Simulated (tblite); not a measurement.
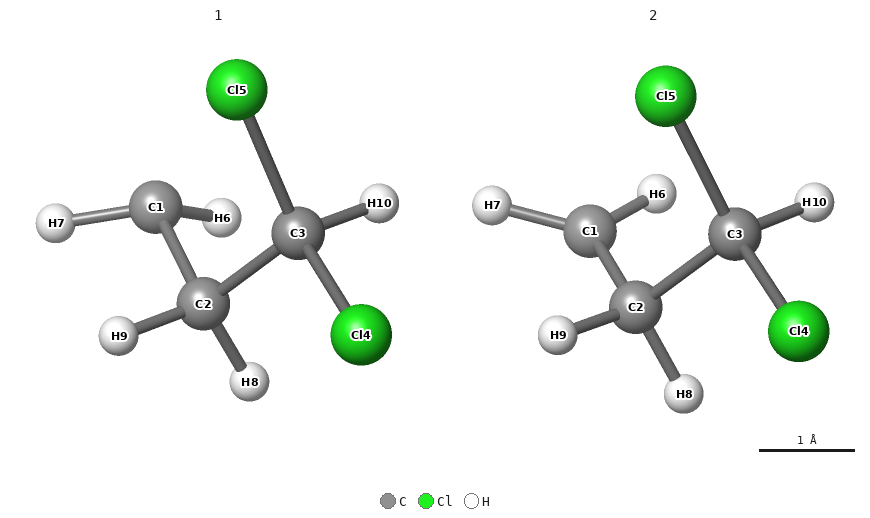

Two geometries of C$_{3}$H$_{5}$Cl$_{2}$ (multiplicity 2), drawn at one scale. One is the start of a relaxation, the other its converged end. The picture is a ball-and-stick view, seen from a free direction.

Level of theory: tblite, GFN2-xTB geometry optimisation, gas phase. 

Q: Which of the two is the end point?

A: Structure 2 is the relaxed one. After 33 geometry steps the energy has fallen by 55.0 kJ/mol. The largest move after the best rigid fit is that of C1, 0.29 Å. By element the largest moves are C 0.29 Å, H 0.25 Å, Cl 0.10 Å. Among the contacts that change: C1–C2 1.542 → 1.471 Å, C2–C3 1.481 → 1.534 Å, C1–H6 1.100 → 1.073 Å, C1–H7 1.095 → 1.070 Å. Bond angles that change, for instance: C2–C1–H6 104.5° → 119.8°, C2–C1–H7 111.2° → 121.2°, C3–C2–H9 116.6° → 109.2°.

Time and hardware: the GFN2-xTB geometry optimisation behind this (10 atoms in its input) took 0.18 s on one thread of Arm Neoverse V1, with a peak memory of 0.18 GiB. The host was shared with other jobs, which can slow a run.
